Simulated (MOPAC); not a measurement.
# RM1 run of C4H11N (N-methylpropylamine)

What is the vertical ionisation energy of C4H11N (N-methylpropylamine) at RM1? 

The calculation is run with MOPAC 23.2.5.

9 further runs of the same task are left out: 9 set aside as unsound or not needed.

### Step 1. Starting point

The species is C4H11N (16 atoms), meant as a singlet with charge 0. As SMILES, `CCCNC`. Geometry: optimised at RM1. This is a higher conformer, about 8 kJ/mol above the lowest found by a separate search.

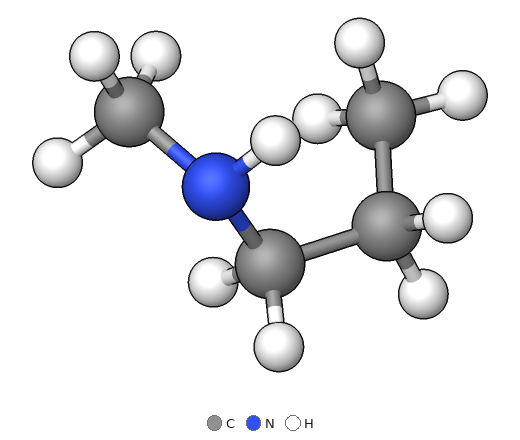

Viewed from a chosen angle; carbon grey, nitrogen blue, hydrogen white.

### Step 2. Vibrational wavenumbers at RM1

Contents of mol.mop:

```
rm1 thermo(298,398,100) force threads=1 aux(precision=6)
C4H11N frequencies

C      0.479639 1     1.562933 1    -0.542385 1
C      1.387742 1     0.458356 1    -0.035044 1
C      0.685459 1    -0.907775 1    -0.015862 1
N     -0.471005 1    -1.004740 1     0.892193 1
C     -1.778927 1    -0.873211 1     0.236364 1
H     -0.342936 1     1.786349 1     0.152088 1
H      1.026608 1     2.507338 1    -0.682599 1
H      0.024476 1     1.317879 1    -1.512919 1
H      1.777994 1     0.713100 1     0.973502 1
H      2.297269 1     0.390631 1    -0.669817 1
H      0.414777 1    -1.209493 1    -1.054216 1
H      1.408953 1    -1.686905 1     0.325624 1
H     -0.384462 1    -0.342172 1     1.672426 1
H     -1.936588 1    -1.708982 1    -0.468664 1
H     -1.960596 1     0.056078 1    -0.338019 1
H     -2.582614 1    -0.941207 1     0.991012 1
```

On the command line:

```
$ mopac mol.mop
```

mol.out:

```text
MOPAC v23.2.5
RM1 CALCULATION RESULTS
[...]
           Empirical Formula: C4 H11 N  =    16 atoms
      MOLECULAR POINT GROUP   :   C1
[...]
 DIPOLE           X         Y         Z       TOTAL
 POINT-CHG.    -0.361    -0.178     0.378     0.552
 HYBRID        -0.778    -0.611    -0.031     0.990
 SUM           -1.139    -0.789     0.347     1.428
          GRADIENT NORM =   0.10885
[...]
          ZERO POINT ENERGY      90.177 KCAL/MOL
[...]
 FREQUENCY           117.67         N  4 -- C  5         +15.0% (409.3%)      0.0%
[...]
 FREQUENCY           125.20         C  1 -- C  2         +14.0% (438.5%)      0.0%
[...]
 FREQUENCY          3021.79         C  1 -- H  7         +57.6% ( 77.8%)     98.7%
[...]
 FREQUENCY          3027.07         C  1 -- H  8         +60.0% ( 79.4%)     98.6%
[...]
 FREQUENCY          3083.35         C  1 -- H  7         +34.8% ( 57.3%)     96.1%
[...]
 FREQUENCY          3190.83         N  4 -- H 13         +98.5% ( 99.9%)     99.7%
[...]
   TEMP. (K)   PARTITION FUNCTION   H.O.F.    ENTHALPY  HEAT CAPACITY ENTROPY
                                   KCAL/MOL   CAL/MOLE    CAL/K/MOL  CAL/K/MOL
 298.00  VIB.     0.2277D+02                  2480.8805    17.9552    14.5359
         ROT.     0.1067D+06                   888.2803     2.9808    25.9890
         INT.     0.2430D+07                  3369.1608    20.9360    40.5249
         TRA.     0.6047D+27                  1480.4672     4.9680    38.7833
         TOT.                      -14.056    4849.6280    25.9040    79.3082
 298.00  VIB.     0.2277D+02                  2480.8805    17.9552    14.5359
         ROT.     0.1067D+06                   888.2803     2.9808    25.9890
[...]
           FORCE CONSTANT IN CARTESIAN COORDINATES (Millidynes/A)
    ATOM   CHEMICAL       X               Y               Z
   NUMBER   SYMBOL  FORCE CONSTANT  FORCE CONSTANT  FORCE CONSTANT
      1       C        7.926827        7.808216        7.769617
      2       C        7.998600        7.655821        7.851968
      3       C        7.689359        7.598705        8.175692
      4       N        4.420185        7.188085        8.597844
      5       C        7.717205        7.716062        8.035648
      6       H        1.382150        1.149456        3.949951
      7       H        1.332208        4.457189        0.644715
      8       H        1.371178        2.037044        3.045189
      9       H        1.250749        1.881703        3.224970
     10       H        1.238109        1.734826        3.353675
[...]
 * JOB ENDED NORMALLY *
[...]
```

Run time: 0.26 s. Hardware: 1 thread of Arm Neoverse V2, shared host.

### Step 3. The doublet cation: the energy at RM1

Contents of run.mop:

```
RM1 CHARGE=1 1SCF UHF DOUBLET DISP THREADS=1 AUX(PRECISION=6)
C4H11N

C 0.479639 1 1.562933 1 -0.542385 1
C 1.387742 1 0.458356 1 -0.035044 1
C 0.685459 1 -0.907775 1 -0.015862 1
N -0.471005 1 -1.004740 1 0.892193 1
C -1.778927 1 -0.873211 1 0.236364 1
H -0.342936 1 1.786349 1 0.152088 1
H 1.026608 1 2.507338 1 -0.682599 1
H 0.024476 1 1.317879 1 -1.512919 1
H 1.777994 1 0.713100 1 0.973502 1
H 2.297269 1 0.390631 1 -0.669817 1
H 0.414777 1 -1.209493 1 -1.054216 1
H 1.408953 1 -1.686905 1 0.325624 1
H -0.384462 1 -0.342172 1 1.672426 1
H -1.936588 1 -1.708982 1 -0.468664 1
H -1.960596 1 0.056078 1 -0.338019 1
H -2.582614 1 -0.941207 1 0.991012 1
```

On the command line:

```
$ mopac run.mop
```

run.out, cut to the lines that bear on the results:

```text
MOPAC v23.2.5
RM1 CALCULATION RESULTS
[...]
           Empirical Formula: C4 H11 N  =    16 atoms
      MOLECULAR POINT GROUP   :   C1
[...]
     SCF FIELD WAS ACHIEVED
[...]
                              SUM =        174.86296 KCAL/MOL = FINAL HEAT OF FORMATION
          TOTAL ENERGY            =       -859.93672 EV
          ELECTRONIC ENERGY       =      -3550.19147 EV
          CORE-CORE REPULSION     =       2690.25475 EV
          COSMO AREA              =        127.49 SQUARE ANGSTROMS
          COSMO VOLUME            =        117.86 CUBIC ANGSTROMS
          IONIZATION POTENTIAL    =         16.180739 EV
          ALPHA SOMO LUMO (EV)    =        -16.181 -4.230
          BETA  SOMO LUMO (EV)    =        -16.182 -7.420
          NO. OF ALPHA ELECTRONS  =         16
          NO. OF BETA  ELECTRONS  =         15
          MOLECULAR WEIGHT        =         73.1376         POINT GROUP:  C1
[...]
                             CARTESIAN COORDINATES
   1    C        0.479639000     1.562933000    -0.542385000
[...]
              NET ATOMIC CHARGES AND DIPOLE CONTRIBUTIONS
  ATOM NO.   TYPE          CHARGE      No. of ELECS.   s-Pop       p-Pop
    1          C          -0.213717        4.2137     1.15815     3.05556
    2          C          -0.124205        4.1242     1.17533     2.94888
    3          C          -0.117077        4.1171     1.19002     2.92706
    4          N           0.057695        4.9423     1.56473     3.37757
    5          C          -0.183163        4.1832     1.16794     3.01522
    6          H           0.057789        0.9422     0.94221
    7          H           0.119410        0.8806     0.88059
    8          H           0.083536        0.9165     0.91646
    9          H           0.099996        0.9000     0.90000
   10          H           0.134683        0.8653     0.86532
   11          H           0.147120        0.8529     0.85288
   12          H           0.164350        0.8356     0.83565
[...]
 DIPOLE           X         Y         Z       TOTAL
 POINT-CHG.    -1.824    -1.724     0.971     2.691
 HYBRID        -0.109    -0.140     0.383     0.422
 SUM           -1.932    -1.864     1.354     3.007
[...]
                    (S**2)  =    0.765084
[...]
 * JOB ENDED NORMALLY *
[...]
```

Run time: 0.04 s. Hardware: 1 thread of Arm Neoverse V2, shared host.

### Step 4. Outcome

Level: RM1.

```
                                          quantity           value
                     run 2, RM1: heat of formation  -14.1 kcal/mol
            run 2, RM1: lowest harmonic wavenumber        118 cm⁻¹
           run 2, RM1: highest harmonic wavenumber       3191 cm⁻¹
                     run 2, RM1: zero-point energy    377.3 kJ/mol
                      doublet cation: total energy    -31.60209 Eh
        doublet cation: HOMO energy (over α and β)       -16.18 eV
        doublet cation: LUMO energy (over α and β)        -7.42 eV
                 doublet cation: heat of formation  174.9 kcal/mol
                              doublet cation: ⟨S²⟩           0.765
vertical ionisation energy (to the doublet cation)        8.192 eV
```

**Reading.** The vertical ionisation energy comes to 8.19 eV (790 kJ/mol). All 42 modes (run 2, RM1) are real, so the shape is a minimum at this level.
